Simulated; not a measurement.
# The crystal structure of ZrPbO₃

ZrPbO₃ (space group I4/mcm, No. 140), a = 5.720 Å and c = 16.622 Å. This is the relaxed structure, by LDA.

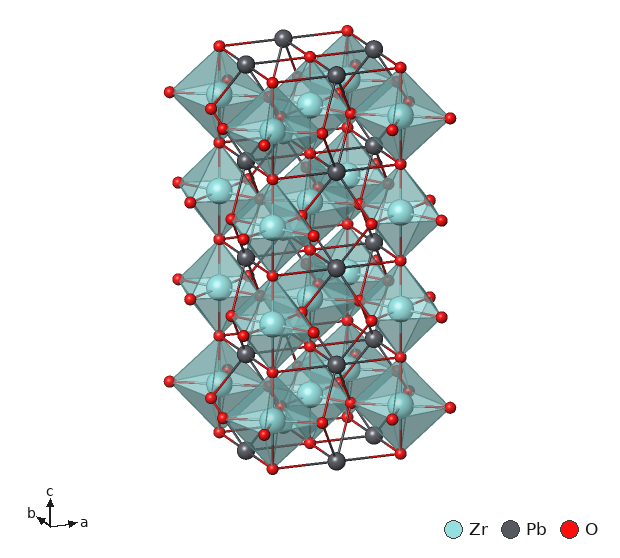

The Zr atoms sit inside the shaded polyhedra. Thin lines mark the conventional cell. Atoms beyond the cell are drawn where they complete the neighbours of those inside.

Around each Zr lie six O, at the corners of a regular octahedron, 2.07–2.08 Å away. Each Pb has eight O neighbours, 2.59–2.86 Å away. The ZrO₆ octahedra share corners with one another. Taken together, the bonds run through the whole crystal in three dimensions.

With 8 formula units in a cell of 543.8 Å³ the density is 8.46 g/cm³. This arrangement was built for the calculation; it isn't taken from a measured crystal.

Run time: 89 s on 4 threads of Arm Neoverse V1, shared host (cell relaxation, LDA, ZrPbO3, 20 atoms, k-mesh 8×8×8, cutoff 420 eV).
